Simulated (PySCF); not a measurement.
**C₆H₈: NMR shifts, electronic excitations and K edges in gas and solvents**

Aim: compute the NMR shifts, electronic excitations and K edges of C₆H₈ (`C1=C[C@@H]2C[C@@H]2C1`), and see what a dielectric continuum does where one was used.

The runs use PySCF 2.14.0, with density-fitted response routines of our own; the level of theory stands in each step. All values are computed, except where a source is named. Atoms are numbered from 0 throughout.

## Step 1: Starting geometry

14 atoms, charge 0, multiplicity 1; geometry from: GFN2-xTB.

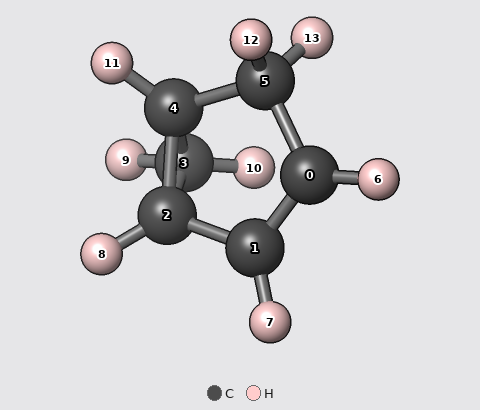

The starting geometry (carbon dark grey, hydrogen pink), atoms numbered.

## Step 2: Geometry optimisation at PBE0-D3(BJ)/def2-SVP

Job settings and geometry (Å):

```
{"job": {"xc": "PBE0", "basis": "def2-SVP", "d3": "d3bj", "grid": 1, "kind": "geom"}, "charge": 0, "multiplicity": 1}
C      1.492946     0.078503    -0.209405
C      0.922314    -1.107719    -0.046861
C     -0.484868    -0.972410     0.390419
C     -1.378396    -0.264815    -0.595483
C     -0.727230     0.514074     0.503693
C      0.574934     1.211806     0.155446
H      2.496344     0.260532    -0.554678
H      1.382255    -2.066298    -0.213705
H     -0.908865    -1.703299     1.062746
H     -2.441450    -0.442500    -0.527310
H     -1.015714    -0.132467    -1.603983
H     -1.341913     0.938620     1.283341
H      0.970037     1.771744     1.007641
H      0.458929     1.913758    -0.674028
```

Started as:

```console
OMP_NUM_THREADS=1 python probes_run.py task.json out
```

One launch serves the whole session: the jobs run in the order shown.

Log:

```text
step   0  E = -232.96464052  max force = 0.011779
step   1  E = -232.96644195  max force = 0.002302
step   2  E = -232.96646315  max force = 0.000333
step   3  E = -232.96646445  max force = 0.000562
step   4  E = -232.96646633  max force = 0.000225
optimisation converged
```

Wall time 64 s (1 thread, shared host).

Relaxation path:

| step | energy from step 0 (eV) | largest force component (eV/Å) |
| --- | --- | --- |
| 0 | 0.0000 | 0.6057 |
| 1 | -0.0490 | 0.1184 |
| 2 | -0.0496 | 0.0171 |
| 3 | -0.0496 | 0.0289 |
| 4 | -0.0497 | 0.0116 |

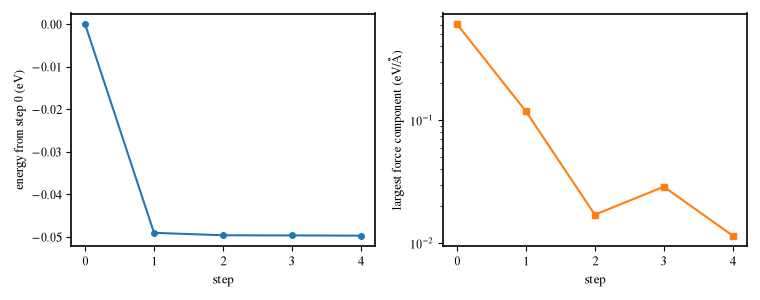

Energy and largest force along the relaxation.

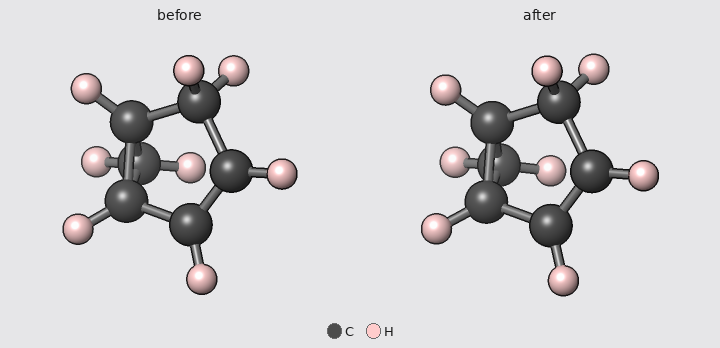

Before and after, at one scale.

Distances of close pairs at the start and the end, largest changes first:

| bond | before (Å) | after (Å) | change (Å) |
| --- | --- | --- | --- |
| C1–H7 | 1.076 | 1.092 | +0.016 |
| C0–H6 | 1.077 | 1.093 | +0.016 |
| C3–H10 | 1.080 | 1.095 | +0.015 |
| C2–H8 | 1.080 | 1.094 | +0.014 |
| C3–H9 | 1.080 | 1.093 | +0.014 |
| C0–C1 | 1.326 | 1.340 | +0.013 |
| C4–H11 | 1.080 | 1.093 | +0.013 |
| C5–H13 | 1.093 | 1.104 | +0.012 |

The next job starts from the end point, and lists it.

| at the end point | value |
| --- | --- |
| point group (found at 0.08 Å tolerance) | C1 |
| rotational constants (GHz, main isotopes) | 6.355, 4.529, 3.219 |
| dipole moment (D) | 0.27 |

## Step 3: Shielding tensors: PBE0/pcSseg-1 in chloroform

Job settings and geometry (Å):

```
{"job": {"kind": "nmr", "xc": "PBE0", "basis": "pcSseg-1", "solvent": "chloroform", "pop": true}, "charge": 0, "multiplicity": 1}
C      1.543065     0.116056    -0.180160
C      0.964663    -1.081511    -0.018538
C     -0.454493    -0.948092     0.409497
C     -1.353424    -0.251290    -0.581448
C     -0.697371     0.545092     0.504278
C      0.617130     1.245573     0.193083
H      2.558199     0.277405    -0.550804
H      1.444925    -2.043949    -0.209691
H     -0.890416    -1.661027     1.115155
H     -2.430681    -0.416048    -0.491868
H     -0.988360    -0.148400    -1.608328
H     -1.335497     0.952300     1.292209
H      0.998025     1.798317     1.070578
H      0.516610     1.988189    -0.618231
```

With the program's defaults for keys left out, this is: GIAO PBE0/pcSseg-1 NMR shielding, non-relativistic, IEF-PCM chloroform.

Log:

```text
coarse grid: 11480 points
cycle   1  E = -233.0204144841  dE =  9.213e-01  |g| = 3.386e-01  |ddm| = 3.321e+00
cycle   2  E = -233.0159364395  dE =  4.478e-03  |g| = 3.817e-01  |ddm| = 6.882e-01
cycle   3  E = -233.0536623279  dE = -3.773e-02  |g| = 3.233e-02  |ddm| = 3.896e-01
cycle   4  E = -233.0538248588  dE = -1.625e-04  |g| = 1.590e-02  |ddm| = 4.231e-02
cycle   5  E = -233.0538770128  dE = -5.215e-05  |g| = 6.236e-03  |ddm| = 1.726e-02
cycle   6  E = -233.0538860021  dE = -8.989e-06  |g| = 1.775e-03  |ddm| = 5.791e-03
final grid: 110224 points
cycle   7  E = -233.0906252328  dE = -3.045e-05  |g| = 7.864e-03  |ddm| = 3.269e-02
cycle   8  E = -233.0906162818  dE =  8.951e-06  |g| = 1.004e-02  |ddm| = 1.634e-02
cycle   9  E = -233.0906415083  dE = -2.523e-05  |g| = 8.387e-04  |ddm| = 8.944e-03
cycle  10  E = -233.0906416648  dE = -1.566e-07  |g| = 3.039e-04  |ddm| = 8.737e-04
cycle  11  E = -233.0906416874  dE = -2.263e-08  |g| = 6.219e-05  |ddm| = 2.983e-04
cycle  12  E = -233.0906416883  dE = -8.105e-10  |g| = 2.179e-05  |ddm| = 6.672e-05
converged SCF energy = -233.0906416883

GIAO shielding tensors (ppm)
atom      isotropic    diamagn.    paramagn.     s11        s22        s33       span
  0 C       47.351     254.517    -207.166    -65.647     59.661    148.038    213.685
  1 C       39.333     251.749    -212.416    -68.912     45.952    140.960    209.873
  2 C      158.515     251.299     -92.783    115.099    149.513    210.934     95.835
  3 C      166.308     251.456     -85.148    134.591    156.932    207.402     72.810
  4 C      167.873     250.657     -82.784    129.943    159.456    214.220     84.277
  5 C      145.443     245.076     -99.633    129.378    146.851    160.100     30.722
  6 H       25.655      29.991      -4.335     23.463     24.938     28.565      5.102
  7 H       25.008      30.171      -5.164     23.451     25.226     26.345      2.894
  8 H       29.430      30.878      -1.449     23.374     26.132     38.783     15.409
  9 H       30.401      30.077       0.324     24.993     26.442     39.767     14.774
 10 H       31.584      30.190       1.394     25.717     29.585     39.449     13.732
 11 H       29.738      30.869      -1.131     23.122     26.751     39.342     16.220
 12 H       28.603      28.586       0.018     23.938     26.071     35.801     11.863
 13 H       28.853      28.462       0.392     24.436     26.915     35.209     10.773
```

Wall time 33 s (1 thread, shared host).

Shifts follow as δ = σ(reference) − σ, with reference shieldings (ppm) from runs at the same level and on the same kind of geometry: 1H TMS 31.25, 13C TMS 185.2. The references are single molecules in the same continuum.

| atoms | environment | σ (ppm) | δ (ppm) |
| --- | --- | --- | --- |
| C1 | alkene CH | 39.3 | 145.8 |
| C0 | alkene CH | 47.4 | 137.8 |
| C5 | allylic sp3 CH2 | 145.4 | 39.7 |
| C2 | three-membered-ring carbon | 158.5 | 26.6 |
| C3 | three-membered-ring carbon | 166.3 | 18.9 |
| C4 | three-membered-ring carbon | 167.9 | 17.3 |
| H7 | hydrogen on an alkene CH | 25.01 | 6.24 |
| H6 | hydrogen on an alkene CH | 25.66 | 5.59 |
| H12 | hydrogen on an allylic sp3 CH2 | 28.60 | 2.64 |
| H13 | hydrogen on an allylic sp3 CH2 | 28.85 | 2.39 |
| H8 | hydrogen on a three-membered-ring carbon | 29.43 | 1.82 |
| H11 | hydrogen on a three-membered-ring carbon | 29.74 | 1.51 |
| H9 | hydrogen on a three-membered-ring carbon | 30.40 | 0.85 |
| H10 | hydrogen on a three-membered-ring carbon | 31.58 | -0.34 |

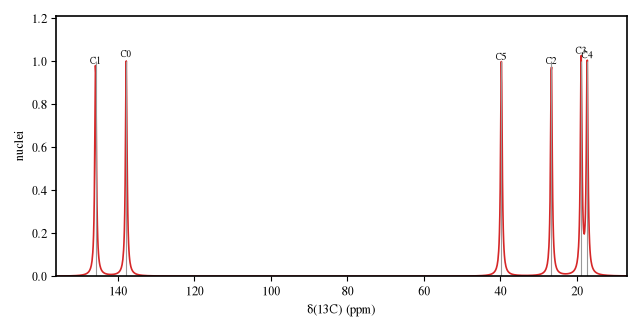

13C lines at the computed shifts, without couplings. Lines are broadened to a width of 0.51 ppm (Lorentzian).

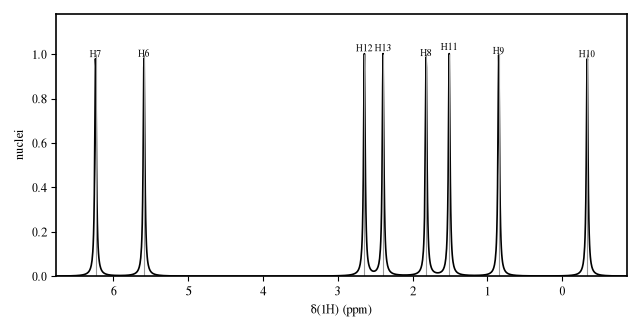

1H lines at the computed shifts, without couplings. Lines are broadened to a width of 0.03 ppm (Lorentzian).

The run also stored atomic charges by several schemes (e):

| atoms | Mulliken | IAO | Hirshfeld | ESP fit |
| --- | --- | --- | --- | --- |
| C0 | -0.21 | -0.17 | -0.06 | -0.07 |
| C1 | -0.06 | -0.17 | -0.06 | -0.40 |
| C2 | -0.23 | -0.15 | -0.05 | 0.11 |
| C3 | -0.14 | -0.29 | -0.09 | -0.47 |
| C4 | -0.28 | -0.14 | -0.04 | -0.05 |
| C5 | -0.09 | -0.27 | -0.07 | -0.19 |

Mulliken charges:

C0 -0.21; C1 -0.06; C2 -0.23; C3 -0.14; C4 -0.28; C5 -0.09; H6 0.10; H7 0.10; H8 0.13; H9 0.14; H10 0.13; H11 0.13; H12 0.14; H13 0.14

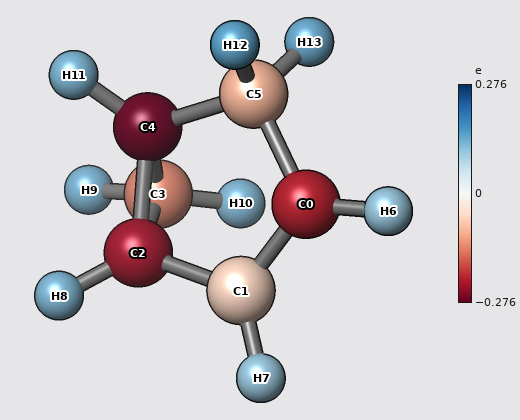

Mulliken charges, as colours on the atoms.

Mayer bond orders: C0–C1 1.85, C1–C2 1.02, C2–C3 0.92, C3–C4 0.94, C4–C5 1.01, C5–C0 1.02, C4–C2 0.93.

Ring of atoms C0, C1, C2, C4, C5: NICS(0) -5.9, NICS(1) -4.5, NICS(1)zz -3.7 ppm (means of both faces; NICS(1) differs between them: -6.4 and -2.5).

Ring of atoms C2, C3, C4: NICS(0) -42.7, NICS(1) -8.5, NICS(1)zz -22.1 ppm (means of both faces).

In rings of three or four atoms NICS is ruled by the nearby σ bonds, so it says little on aromaticity.

## Step 4: NMR shieldings: PBE0/pcSseg-1 in water

The job, as its differences from that of step 3:

```diff
@@ -1,2 +1,2 @@
-{"job": {"kind": "nmr", "xc": "PBE0", "basis": "pcSseg-1", "solvent": "chloroform", "pop": true}, "charge": 0, "multiplicity": 1}
+{"job": {"kind": "nmr", "xc": "PBE0", "basis": "pcSseg-1", "solvent": "water", "pop": false}, "charge": 0, "multiplicity": 1}
 C      1.543065     0.116056    -0.180160
```

With the program's defaults for keys left out, this is: GIAO PBE0/pcSseg-1 NMR shielding, non-relativistic, IEF-PCM water.

Log:

```text
coarse grid: 11480 points
cycle   1  E = -233.0219413845  dE =  9.198e-01  |g| = 3.355e-01  |ddm| = 3.321e+00
cycle   2  E = -233.0185524445  dE =  3.389e-03  |g| = 3.729e-01  |ddm| = 6.713e-01
cycle   3  E = -233.0545955319  dE = -3.604e-02  |g| = 3.153e-02  |ddm| = 3.763e-01
cycle   4  E = -233.0547537494  dE = -1.582e-04  |g| = 1.512e-02  |ddm| = 4.085e-02
cycle   5  E = -233.0548016483  dE = -4.790e-05  |g| = 5.687e-03  |ddm| = 1.611e-02
cycle   6  E = -233.0548091189  dE = -7.471e-06  |g| = 1.568e-03  |ddm| = 5.106e-03
final grid: 110224 points
cycle   7  E = -233.0915385906  dE = -3.106e-05  |g| = 7.652e-03  |ddm| = 3.272e-02
cycle   8  E = -233.0915312156  dE =  7.375e-06  |g| = 9.550e-03  |ddm| = 1.567e-02
cycle   9  E = -233.0915541013  dE = -2.289e-05  |g| = 7.134e-04  |ddm| = 8.468e-03
cycle  10  E = -233.0915542087  dE = -1.075e-07  |g| = 2.895e-04  |ddm| = 7.395e-04
cycle  11  E = -233.0915542292  dE = -2.043e-08  |g| = 6.122e-05  |ddm| = 2.748e-04
cycle  12  E = -233.0915542300  dE = -7.923e-10  |g| = 2.099e-05  |ddm| = 6.504e-05
converged SCF energy = -233.0915542300

GIAO shielding tensors (ppm)
atom      isotropic    diamagn.    paramagn.     s11        s22        s33       span
  0 C       46.951     254.568    -207.617    -66.150     58.838    148.165    214.316
  1 C       39.373     251.887    -212.514    -68.821     45.695    141.245    210.066
  2 C      158.698     251.343     -92.645    115.146    149.619    211.329     96.182
  3 C      166.576     251.581     -85.004    134.694    157.153    207.882     73.188
  4 C      168.012     250.709     -82.696    129.901    159.640    214.495     84.594
  5 C      145.509     245.115     -99.606    129.385    146.983    160.159     30.774
  6 H       25.594      29.974      -4.379     23.396     24.875     28.512      5.115
  7 H       24.962      30.181      -5.219     23.398     25.176     26.313      2.915
  8 H       29.385      30.837      -1.452     23.322     26.046     38.786     15.464
  9 H       30.351      30.014       0.336     24.930     26.349     39.773     14.843
 10 H       31.603      30.203       1.400     25.732     29.579     39.497     13.766
 11 H       29.683      30.811      -1.127     23.063     26.654     39.333     16.270
 12 H       28.574      28.557       0.017     23.900     26.034     35.789     11.889
 13 H       28.820      28.416       0.404     24.378     26.882     35.201     10.823
```

Wall time 28 s (1 thread, shared host).

Key values: δ C1 146.1, C0 138.5, C5 40.0, C2 26.8, H7 6.28, H6 5.64 ppm.

## Step 5: TDDFT and polarisability: wB97X-D/def2-SVPD

The job, as its differences from that of step 4:

```diff
@@ -1,2 +1,2 @@
-{"job": {"kind": "nmr", "xc": "PBE0", "basis": "pcSseg-1", "solvent": "water", "pop": false}, "charge": 0, "multiplicity": 1}
+{"job": {"kind": "uv", "xc": "wB97X-D", "basis": "def2-SVPD", "dynamic": true, "nstates": 6, "ntriplets": 0}, "charge": 0, "multiplicity": 1}
 C      1.543065     0.116056    -0.180160
```

Level: TDDFT wB97X-D/def2-SVPD, vertical, gas phase, core orbitals frozen in the response.

Log:

```text
coarse grid: 11480 points
cycle   1  E = -233.1061489498  dE =  1.169e+00  |g| = 2.379e-01  |ddm| = 6.441e+00
cycle   2  E = -233.1199349769  dE = -1.379e-02  |g| = 1.459e-01  |ddm| = 9.022e-01
cycle   3  E = -233.1252113416  dE = -5.276e-03  |g| = 3.521e-02  |ddm| = 3.783e-01
cycle   4  E = -233.1255616788  dE = -3.503e-04  |g| = 7.862e-03  |ddm| = 1.345e-01
cycle   5  E = -233.1255774196  dE = -1.574e-05  |g| = 2.786e-03  |ddm| = 2.629e-02
cycle   6  E = -233.1255796641  dE = -2.244e-06  |g| = 7.786e-04  |ddm| = 9.682e-03
final grid: 110224 points
cycle   7  E = -233.1651899726  dE = -1.008e-04  |g| = 3.455e-03  |ddm| = 1.963e-01
cycle   8  E = -233.1651924360  dE = -2.463e-06  |g| = 2.311e-03  |ddm| = 2.583e-02
cycle   9  E = -233.1651936453  dE = -1.209e-06  |g| = 5.112e-04  |ddm| = 6.207e-03
cycle  10  E = -233.1651937174  dE = -7.210e-08  |g| = 2.204e-04  |ddm| = 2.264e-03
cycle  11  E = -233.1651937291  dE = -1.173e-08  |g| = 5.721e-05  |ddm| = 5.757e-04
cycle  12  E = -233.1651937302  dE = -1.050e-09  |g| = 1.256e-05  |ddm| = 1.827e-04
cycle  13  E = -233.1651937303  dE = -7.776e-11  |g| = 4.593e-06  |ddm| = 7.266e-05
converged SCF energy = -233.1651937303

Static polarisability (au): isotropic 64.499, principal 54.604 65.769 73.124

Singlet excitations
state   eV       nm        f      main configurations
  1   6.3840    194.2   0.14504   H->L 0.94
  2   6.9198    179.2   0.01182   H->L+1 0.87
  3   7.2986    169.9   0.02316   H-1->L 0.95
  4   7.6021    163.1   0.02313   H->L+2 0.74
  5   7.7424    160.1   0.00283   H->L+3 0.80, H->L+2 0.08
  6   7.9372    156.2   0.00760   H->L+4 0.78
```

Wall time 72 s (1 thread, shared host).

Frontier orbitals and where they lie:

| orbital | eV | atoms |
| --- | --- | --- |
| HOMO−3 | -11.40 | C0 17 %, C5 15 %, C3 13 % |
| HOMO−2 | -10.99 | C3 23 %, C2 22 %, C1 14 % |
| HOMO−1 | -9.85 | C4 34 %, C2 20 %, C3 17 % |
| HOMO | -8.45 | C0 29 %, C1 25 %, C2 12 % |
| LUMO | 2.16 | C1 30 %, C0 29 %, C3 7 % |
| LUMO+1 | 2.62 | C0 11 %, C5 10 %, C4 9 % |
| LUMO+2 | 3.18 | C0 14 %, H8 13 %, C2 10 % |

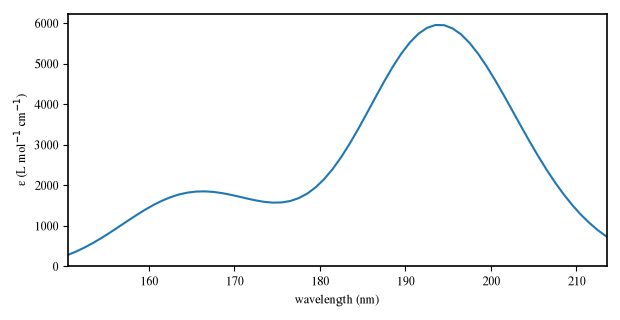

Absorption spectrum: each of the 6 states is a Gaussian band of 0.4 eV half-width at 1/e. Beyond the last state computed it falls off for lack of states.

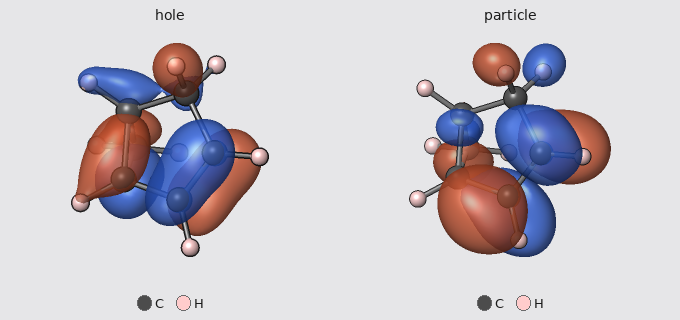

Leading natural transition orbitals of singlet state 1: the electron leaves the hole (left) for the particle orbital (right).

Further results of this job:

| property | computed |
| --- | --- |
| dipole moment (D) | 0.31 |
| polarisability (Å³) | 9.56 |
| HOMO–LUMO gap (eV) | 10.60 |
| −ε(HOMO) (eV) | 8.45 |
| C6 with itself (au) | 1771 |

The fields below are evaluated on a grid from the run's orbitals.

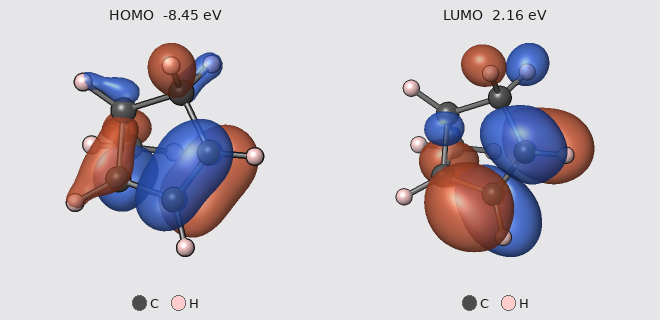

wB97X-D/def2-SVPD orbitals near the gap, drawn at the value that encloses 70 % of each; the two colours are the two signs.

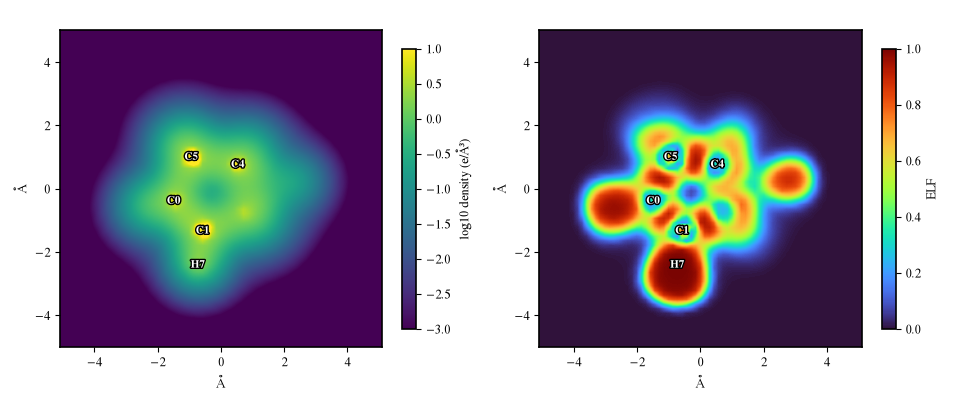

Density (left) and ELF (right) in a plane through or near 5 of the atoms.

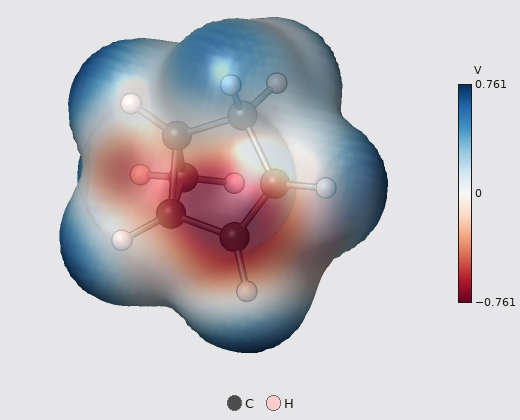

Electrostatic potential on the surface of density 0.002 e/bohr³; red is low, blue high. It runs from -0.76 V near C1 to 0.68 V near H7.

## Step 6: TDDFT and polarisability: wB97X-D/def2-SVPD in chloroform

The job, as its differences from that of step 5:

```diff
@@ -1,2 +1,2 @@
-{"job": {"kind": "uv", "xc": "wB97X-D", "basis": "def2-SVPD", "dynamic": true, "nstates": 6, "ntriplets": 0}, "charge": 0, "multiplicity": 1}
+{"job": {"kind": "uv", "xc": "wB97X-D", "basis": "def2-SVPD", "solvent": "chloroform", "nstates": 6, "ntriplets": 0}, "charge": 0, "multiplicity": 1}
 C      1.543065     0.116056    -0.180160
```

Method: TDDFT wB97X-D/def2-SVPD, vertical, IEF-PCM chloroform (non-equilibrium linear response), core orbitals frozen in the response.

Log:

```text
coarse grid: 11480 points
cycle   1  E = -233.1089989903  dE =  1.167e+00  |g| = 2.319e-01  |ddm| = 6.441e+00
cycle   2  E = -233.1228420923  dE = -1.384e-02  |g| = 1.334e-01  |ddm| = 9.421e-01
cycle   3  E = -233.1272583194  dE = -4.416e-03  |g| = 3.429e-02  |ddm| = 3.559e-01
cycle   4  E = -233.1276004060  dE = -3.421e-04  |g| = 6.806e-03  |ddm| = 1.395e-01
cycle   5  E = -233.1276133140  dE = -1.291e-05  |g| = 2.421e-03  |ddm| = 2.561e-02
cycle   6  E = -233.1276152243  dE = -1.910e-06  |g| = 5.785e-04  |ddm| = 1.019e-02
final grid: 110224 points
cycle   7  E = -233.1671956040  dE = -1.009e-04  |g| = 3.317e-03  |ddm| = 1.951e-01
cycle   8  E = -233.1671981202  dE = -2.516e-06  |g| = 2.014e-03  |ddm| = 2.414e-02
cycle   9  E = -233.1671990414  dE = -9.212e-07  |g| = 4.455e-04  |ddm| = 5.431e-03
cycle  10  E = -233.1671991068  dE = -6.545e-08  |g| = 1.131e-04  |ddm| = 2.020e-03
cycle  11  E = -233.1671991104  dE = -3.569e-09  |g| = 4.157e-05  |ddm| = 4.194e-04
cycle  12  E = -233.1671991110  dE = -5.667e-10  |g| = 1.398e-05  |ddm| = 1.333e-04
converged SCF energy = -233.1671991110

Static polarisability (au): isotropic 81.018, principal 68.880 81.571 92.604

Singlet excitations
state   eV       nm        f      main configurations
  1   6.2893    197.1   0.19700   H->L 0.95
  2   6.9296    178.9   0.02038   H->L+1 0.88
  3   7.2441    171.2   0.03191   H-1->L 0.96
  4   7.6678    161.7   0.03247   H->L+2 0.78, H->L+4 0.08
  5   7.8010    158.9   0.00229   H->L+3 0.87
  6   7.9687    155.6   0.00871   H->L+4 0.77
```

It took 53 s on 1 thread, shared host.

In short: HOMO -8.45 eV, LUMO 2.16 eV; lowest singlet 6.29 eV.

(Continued in part 2 of 2.)
